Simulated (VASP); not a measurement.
# Nb$_{2}$B: geometry relaxation

The run: geometry relaxation of Nb$_{2}$B (P6/mmm, 3 atoms in the cell). Method and program: Kohn-Sham DFT of a periodic cell, PBE, VASP PAW PBE potentials, recommended, no spin polarisation (VASP 6.6.1).

The structure was built on a prototype by a generator; it need not be a known phase. It belongs to a series of runs on one base structure; here: strain = 0.0.

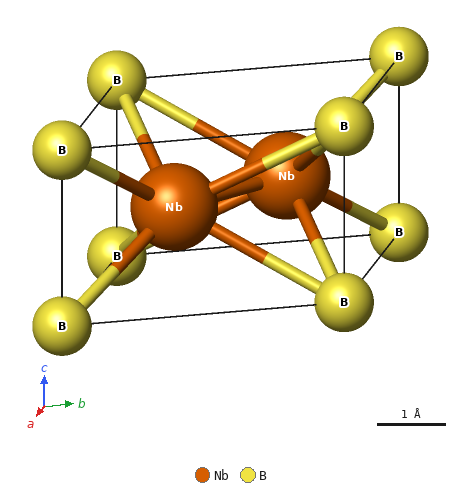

*The input geometry (ball-and-stick view of the cell of the calculation, seen slightly off an axis).*

**INCAR**
```
SYSTEM = Nb2B
  PREC = Accurate
  ENCUT = 520
  EDIFF = 1E-6
  ISMEAR = -1
  SIGMA = 0.05
  LREAL = .FALSE.
  LASPH = .TRUE.
  NELM = 80
  ALGO = Normal
  ISIF = 2
  LWAVE = .FALSE.
  LCHARG = .FALSE.
  GGA = PE
  IBRION = 2
  NSW = 40
  EDIFFG = -0.005
```

**KPOINTS**
```
regular mesh
0
G
  7 7 10
  0 0 0
```

**POSCAR**
```
Nb2B
1.0
    4.4076000000      0.0000000000      0.0000000000
   -2.2038000000      3.8171000000      0.0000000000
    0.0000000000      0.0000000000      2.6685500000
Nb B
2 1
Direct
    0.3333300000      0.6666700000      0.5000000000
    0.6666700000      0.3333300000      0.5000000000
    0.0000000000      0.0000000000      0.0000000000
```

Machine: 1 thread of Intel Xeon (Granite Rapids), 192 GiB of memory available, shared host.

Run as:
```bash
cat potpaw_PBE.64/Nb_sv/POTCAR potpaw_PBE.64/B/POTCAR > POTCAR
mpirun -np 1 vasp_std > vasp.out
```

**OSZICAR**
```
N       E                     dE             d eps       ncg     rms          rms(c)
DAV:   1     0.331093950241E+03    0.33109E+03   -0.16518E+04  3456   0.165E+03
DAV:   2     0.439942449636E+01   -0.32669E+03   -0.32078E+03  4052   0.634E+02
DAV:   3    -0.234423212912E+02   -0.27842E+02   -0.26697E+02  6856   0.130E+02
DAV:   4    -0.247656306663E+02   -0.13233E+01   -0.12651E+01  4736   0.244E+01
DAV:   5    -0.248604195396E+02   -0.94789E-01   -0.93586E-01  6388   0.601E+00    0.105E+01
DAV:   6    -0.243175862513E+02    0.54283E+00   -0.37061E+00  5008   0.138E+01    0.424E+00
DAV:   7    -0.242831018133E+02    0.34484E-01   -0.37788E-01  5476   0.378E+00    0.230E+00
DAV:   8    -0.242934617160E+02   -0.10360E-01   -0.76092E-02  5624   0.292E+00    0.691E-01
DAV:   9    -0.242974414992E+02   -0.39798E-02   -0.18330E-02  5446   0.114E+00    0.239E-01
DAV:  10    -0.242973106433E+02    0.13086E-03   -0.38683E-03  4980   0.431E-01    0.476E-02
DAV:  11    -0.242972966055E+02    0.14038E-04   -0.16694E-04  5518   0.118E-01    0.118E-02
DAV:  12    -0.242972976430E+02   -0.10375E-05   -0.10941E-05  4908   0.425E-02    0.549E-03
DAV:  13    -0.242972970238E+02    0.61921E-06   -0.51674E-07  3114   0.763E-03
   1 F= -.24297297E+02 E0= -.24290325E+02  d E =-.242973E+02
```

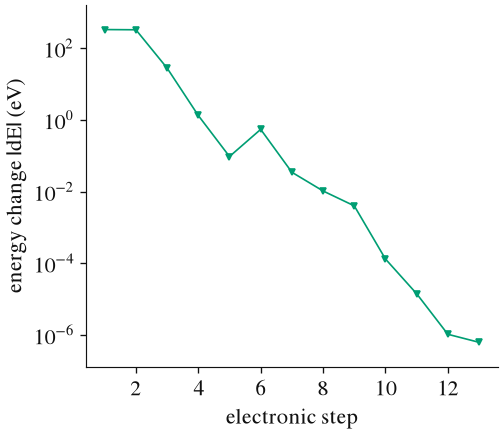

*Convergence of the self-consistent field: energy change |dE| against the electronic step.*

It takes 13 electronic steps. The density is held fixed in the first few steps, and dE rises again when its update begins.

**Parts of OUTCAR**
```
SYSTEM = Nb2B
   PREC = Accurate
   ENCUT = 520
   EDIFF = 1E-6
   ISMEAR = -1
   LREAL = .FALSE.
   LASPH = .TRUE.
   NELM = 80
   ISIF = 2
   GGA = PE
   IBRION = 2
   NSW = 40
   EDIFFG = -0.005

 ion  position               nearest neighbor table
   1  0.333  0.667  0.500-   2 2.54   2 2.54   2 2.54
   2  0.667  0.333  0.500-   1 2.54   1 2.54   1 2.54
   3  0.000  0.000  0.000-

  LATTYP: Found a hexagonal cell.
 ALAT       =     4.4076000000
 C/A-ratio  =     0.6054428714

  Lattice vectors:

 A1 = (   4.4076000000,   0.0000000000,   0.0000000000)
 A2 = (  -2.2038000000,   3.8171000000,   0.0000000000)
 A3 = (   0.0000000000,   0.0000000000,   2.6685500000)

Analysis of symmetry for initial positions (statically):
=====================================================================
 Subroutine PRICEL returns:
 Original cell was already a primitive cell.

 Routine SETGRP: Setting up the symmetry group for a
 hexagonal supercell.

 Subroutine GETGRP returns: Found  8 space group operations
 (whereof  8 operations were pure point group operations)
 out of a pool of 24 trial point group operations.

The static configuration has the point symmetry D_2h.

Analysis of symmetry for dynamics (positions and initial velocities):
=====================================================================
 Subroutine PRICEL returns:
 Original cell was already a primitive cell.

 Routine SETGRP: Setting up the symmetry group for a
 hexagonal supercell.

 Subroutine GETGRP returns: Found  8 space group operations
 (whereof  8 operations were pure point group operations)
 out of a pool of 24 trial point group operations.

The dynamic configuration has the point symmetry D_2h.

 Subroutine INISYM returns: Found  8 space group operations
 (whereof  8 operations are pure point group operations),
 and found     1 'primitive' translations

----------------------------------------------------------------------------------------

                                     Primitive cell

  volume of cell :      44.8964

  direct lattice vectors                    reciprocal lattice vectors
     4.407600000  0.000000000  0.000000000     0.226880842  0.130989495  0.000000000
    -2.203800000  3.817100000  0.000000000     0.000000000  0.261978989  0.000000000
     0.000000000  0.000000000  2.668550000     0.000000000  0.000000000  0.374735343

  length of vectors
     4.407600000  4.407605569  2.668550000     0.261979320  0.261978989  0.374735343

  position of ions in fractional coordinates (direct lattice)
     0.333330000  0.666670000  0.500000000
     0.666670000  0.333330000  0.500000000
     0.000000000  0.000000000  0.000000000

  ion indices of the primitive-cell ions
   primitive index   ion index
                 1           1
                 2           2
                 3           3

----------------------------------------------------------------------------------------

 KPOINTS: regular mesh

Automatic generation of k-mesh.
 Grid dimensions read from file:
 generate k-points for:    7    7   10

 Generating k-lattice:

  Cartesian coordinates                     Fractional coordinates (reciprocal lattice)
     0.032411549  0.018712785  0.000000000     0.142857143  0.000000000  0.000000000
     0.000000000  0.037425570  0.000000000     0.000000000  0.142857143  0.000000000
     0.000000000  0.000000000  0.037473534     0.000000000  0.000000000  0.100000000

  Length of vectors
     0.037425617  0.037425570  0.037473534

  Shift w.r.t. Gamma in fractional coordinates (k-lattice)
     0.000000000  0.000000000  0.000000000

 Subroutine IBZKPT returns following result:
 ===========================================

 Found     96 irreducible k-points:

 Following reciprocal coordinates:
            Coordinates               Weight
  0.000000  0.000000  0.000000      1.000000
  0.142857 -0.000000  0.000000      4.000000
 -0.142857  0.142857  0.000000      2.000000
  0.285714  0.000000  0.000000      4.000000
 -0.285714  0.285714  0.000000      2.000000
  0.428571  0.000000  0.000000      4.000000
 -0.428571  0.428571  0.000000      2.000000
  0.142857  0.142857  0.000000      2.000000
 -0.142857  0.285714  0.000000      4.000000
  0.285714  0.142857  0.000000      4.000000
 -0.142857  0.428571  0.000000      4.000000
 -0.428571  0.285714  0.000000      4.000000
  0.428571  0.142857  0.000000      4.000000
  0.428571  0.428571  0.000000      2.000000
  0.285714  0.285714  0.000000      2.000000
 -0.285714 -0.428571  0.000000      4.000000
  0.000000  0.000000  0.100000      2.000000
  0.142857 -0.000000  0.100000      8.000000
 -0.142857  0.142857  0.100000      4.000000
  0.285714  0.000000  0.100000      8.000000
 -0.285714  0.285714  0.100000      4.000000
  0.428571  0.000000  0.100000      8.000000
 -0.428571  0.428571  0.100000      4.000000
  0.142857  0.142857  0.100000      4.000000
 [... further k-points ...]
   k-points           NKPTS =     96   k-points in BZ     NKDIM =     96   number of bands    NBANDS=     18
   number of dos      NEDOS =    301   number of ions     NIONS =      3
   total plane-waves  NPLWV =  25920
   dimension x,y,z NGX =    36 NGY =   36 NGZ =   20
   dimension x,y,z NGXF=    72 NGYF=   72 NGZF=   40
   ions per type =               2   1
   NGX,Y,Z   is equivalent  to a cutoff of  13.58, 13.58, 12.46 a.u.
   NGXF,Y,Z  is equivalent  to a cutoff of  27.16, 27.16, 24.92 a.u.
 SYSTEM =  Nb2B
   PREC   = accura    normal or accurate (medium, high low for compatibility)
   ISTART =      0    job   : 0-new  1-cont  2-samecut
   ICHARG =      2    charge: 1-file 2-atom 10-const
   ISPIN  =      1    spin polarized calculation?
   LNONCOLLINEAR =      F non collinear calculations
   LSORBIT =      F    spin-orbit coupling
   LASPH  =      T    aspherical Exc in radial PAW
   ENCUT  =  520.0 eV  38.22 Ry    6.18 a.u.   8.20  8.20  4.96*2*pi/ulx,y,z
   NELM   =     80;   NELMIN=  2; NELMDL= -5     # of ELM steps
   EDIFF  = 0.1E-05   stopping-criterion for ELM
   LREAL  =      F    real-space projection
   EDIFFG = -.5E-02   stopping-criterion for IOM
   NSW    =     40    number of steps for IOM
   IBRION =      2    ionic relax: 0-MD 1-quasi-New 2-CG
   NFREE  =      1    steps in history (QN), initial steepest desc. (CG)
   ISIF   =      2    stress and relaxation
   ISYM   =      2    0-nonsym 1-usesym 2-fastsym
   POTIM  = 0.5000    time-step for ionic-motion
   TEBEG  =    0.0;   TEEND  =   0.0 temperature during run
   PSTRESS=    0.0 pullay stress
   NELECT =      29.0000    total number of electrons
   NUPDOWN=      -1.0000    fix difference up-down
   EMIN   =  10.00;   EMAX   =-10.00  energy-range for DOS
   EFERMI =   0.00;   METHOD = LEGACY
   ISMEAR =    -1;   SIGMA  =   0.05  broadening in eV -4-tet -1-fermi 0-gaus
   EFERMI_NEDOS =   21; number of points for ismear=-14 and -15
   IALGO  =     38    algorithm
   IMIX   =      4    mixing-type and parameters
     AMIX     =   0.40;   BMIX     =  1.00
     AMIX_MAG =   1.60;   BMIX_MAG =  1.00
  volume/ion in A,a.u.               =      14.97       100.99
  Fermi-wavevector in a.u.,A,eV,Ry     =   1.415154  2.674254 27.247869  2.002662
  Thomas-Fermi vector in A             =   2.536622
   LORBIT       =      0    0 simple, 1 ext, 2 COOP (PROOUT), +10 PAW based schemes
   GGA     = PE    functional components
   LHFCALC =     F    Hartree Fock is set to
   AEXX    =    0.0000 exact exchange contribution
   IVDW    =     0    specifies the selected vdW correction
   LEPSILON=     F    determine dielectric tensor
   LRPA    =     F    only Hartree local field effects (RPA)
 conjugate gradient relaxation of ions
 non-spin polarized calculation
  energy-cutoff  :      520.00
  volume of cell :       44.90
 maximum number of plane-waves:      1228
 NGX is ok and might be reduce to    36
   NGX = 17   NGY = 17   NGZ =  9

 number of electron      29.0000002 magnetization

 Free energy of the ion-electron system (eV)
  ---------------------------------------------------
  ext. energy  EPLUGINS =         0.00000000
  ---------------------------------------------------
  free energy    TOTEN  =       -24.29729702 eV

  energy without entropy =      -24.28335272  energy(sigma->0) =      -24.29032487

 E-fermi :  10.4589     XC(G=0): -12.2064     alpha+bet :-17.9245

 val. band max:       10.4383653662   @ k =  -0.4286   0.2857   0.2000
 cond. band min:      10.4660293767   @ k =   0.0000   0.0000   0.0000
 fundamental gap:      0.0276640104
 Fermi energy:        10.4588875617

 k-point     1 :       0.0000    0.0000    0.0000
  band No.  band energies     occupation
      1     -44.5075      2.00000
      2     -43.9573      2.00000
      3     -21.1755      2.00000
      4     -21.1753      2.00000
      5     -19.7121      2.00000
      6     -19.6227      2.00000
      7     -19.6225      2.00000
      8     -19.3435      2.00000
      9       1.2299      2.00000
     10       6.8483      2.00000
     11       7.0350      2.00000
     12       7.0350      2.00000
     13       9.0130      2.00000
     14      10.4660      0.92870
     15      10.4662      0.92668
     16      12.4978      0.00000
     17      12.5976      0.00000
     18      12.5979      0.00000

 k-point     2 :       0.1429   -0.0000    0.0000
  band No.  band energies     occupation
      1     -44.4844      2.00000
      2     -43.9824      2.00000
      3     -21.2048      2.00000
      4     -21.1224      2.00000
      5     -19.6963      2.00000
      6     -19.6782      2.00000
      7     -19.5866      2.00000
      8     -19.3599      2.00000
      9       1.4390      2.00000
     10       6.3887      2.00000
     11       7.0868      2.00000
     12       7.0933      2.00000
     13       8.8438      2.00000
     14      10.3287      1.86215
     15      10.3720      1.70059
     16      12.5205      0.00000
     17      12.6291      0.00000
     18      13.2741      0.00000

 k-point     3 :      -0.1429    0.1429    0.0000
  band No.  band energies     occupation
      1     -44.4844      2.00000
      2     -43.9824      2.00000
      3     -21.2049      2.00000
      4     -21.1223      2.00000
      5     -19.6963      2.00000
      6     -19.6783      2.00000
      7     -19.5865      2.00000
      8     -19.3599      2.00000
      9       1.4390      2.00000
     10       6.3887      2.00000
     11       7.0868      2.00000
     12       7.0933      2.00000
     13       8.8438      2.00000
     14      10.3286      1.86256
     15      10.3722      1.69984
     16      12.5203      0.00000
     17      12.6293      0.00000
     18      13.2740      0.00000

 k-point     4 :       0.2857    0.0000    0.0000
  band No.  band energies     occupation
      1     -44.4214      2.00000
      2     -44.0498      2.00000
      3     -21.2665      2.00000
      4     -20.9864      2.00000
      5     -19.8195      2.00000
      6     -19.6533      2.00000
      7     -19.5098      2.00000
      8     -19.4043      2.00000
      9       1.9268      2.00000
     10       5.6565      2.00000
     11       7.2182      2.00000
     12       7.4116      2.00000
     13       8.3748      2.00000
     14       9.7020      2.00000
     15      10.2363      1.97696
     16      12.3660      0.00000
     17      12.5765      0.00000
     18      13.9776      0.00000

 k-point     5 :      -0.2857    0.2857    0.0000
  band No.  band energies     occupation
      1     -44.4214      2.00000
      2     -44.0498      2.00000
      3     -21.2666      2.00000
      4     -20.9863      2.00000
      5     -19.8197      2.00000
      6     -19.6533      2.00000
      7     -19.5097      2.00000
      8     -19.4043      2.00000
      9       1.9268      2.00000
     10       5.6565      2.00000
     11       7.2183      2.00000
     12       7.4116      2.00000
     13       8.3748      2.00000
     14       9.7019      2.00000
     15      10.2364      1.97690
     16      12.3658      0.00000
     17      12.5767      0.00000
     18      14.0260      0.00000

 [... the levels of 18 k-points are left out ...]

 k-point    24 :       0.1429    0.1429    0.1000
  band No.  band energies     occupation
      1     -44.4194      2.00000
      2     -44.0088      2.00000
      3     -21.2365      2.00000
      4     -20.9922      2.00000
      5     -19.8451      2.00000
      6     -19.7706      2.00000
      7     -19.5501      2.00000
      8     -19.5055      2.00000
      9       1.9723      2.00000
     10       6.0199      2.00000
     11       7.3419      2.00000
     12       7.6592      2.00000
     13       8.9791      2.00000
     14       9.7403      2.00000
     15       9.9778      1.99987
     16      11.5987      0.00000
     17      12.5019      0.00000
     18      13.5768      0.00000

 [... further k-points ...]

------------------------ aborting loop because EDIFF is reached ----------------------------------------

  FORCE on cell =-STRESS in cart. coord.  units (eV):
  Direction    XX          YY          ZZ          XY          YZ          ZX
  --------------------------------------------------------------------------------------
  -------------------------------------------------------------------------------------
  Total       -0.1048926     -0.1039748      0.0896195      0.0007951      0.0000000      0.0000000
  in kB       -3.7432130     -3.7104600      3.1981724      0.0283758      0.0000000      0.0000000
  external PRESSURE =      -1.4185002 kB  Pullay stress =       0.0000000 kB

 VOLUME and BASIS-vectors are now :
 -----------------------------------------------------------------------------
  energy-cutoff  :      520.00
  volume of cell :       44.90
      direct lattice vectors                 reciprocal lattice vectors
     4.407600000  0.000000000  0.000000000     0.226880842  0.130989495  0.000000000
    -2.203800000  3.817100000  0.000000000     0.000000000  0.261978989  0.000000000
     0.000000000  0.000000000  2.668550000     0.000000000  0.000000000  0.374735343

 POSITION                                       TOTAL-FORCE (eV/Angst)
 -----------------------------------------------------------------------------------
     -0.00002      2.54475      1.33428         0.000402     -0.000232      0.000000
      2.20382      1.27235      1.33428        -0.000402      0.000232      0.000000
      0.00000      0.00000      0.00000         0.000000      0.000000      0.000000
 -----------------------------------------------------------------------------------
    total drift:                                0.000000      0.000000      0.000000

  FREE ENERGIE OF THE ION-ELECTRON SYSTEM (eV)
  ---------------------------------------------------
  free  energy   TOTEN  =       -24.2972970238 eV

  energy  without entropy=      -24.2833527221  energy(sigma->0) =      -24.29032487

 reached required accuracy - stopping structural energy minimisation
```

**CONTCAR**
```
Nb2B
   1.00000000000000
     4.4076000000000004    0.0000000000000000    0.0000000000000000
    -2.2038000000000002    3.8170999999999999    0.0000000000000000
     0.0000000000000000    0.0000000000000000    2.6685500000000002
  Nb              B
     2     1
Direct
     0.3333299999999966    0.6666700000000034    0.5000000000000000
     0.6666700000000034    0.3333299999999966    0.5000000000000000
     0.0000000000000000    0.0000000000000000    0.0000000000000000

  0.00000000E+00  0.00000000E+00  0.00000000E+00
  0.00000000E+00  0.00000000E+00  0.00000000E+00
  0.00000000E+00  0.00000000E+00  0.00000000E+00
```

**Key numbers**

```json
{"quantity": "outcome", "value": "converged"}
{"quantity": "space group (tolerance 0.01 Å)", "value": "P6/mmm (191)"}
{"quantity": "electrons treated", "value": "29"}
{"quantity": "free energy", "value": "−24.2973 eV"}
{"quantity": "Fermi energy", "value": "10.459 eV"}
{"quantity": "gap on the k-point mesh", "value": "none (metallic)"}
{"quantity": "pressure", "value": "−0.14 GPa"}
{"quantity": "final volume", "value": "44.90 Å³"}
{"quantity": "largest force (length of the vector)", "value": "under 0.001 eV/Å"}
{"quantity": "wall time", "value": "27 s"}
{"quantity": "peak memory", "value": "0.21 GiB"}
```
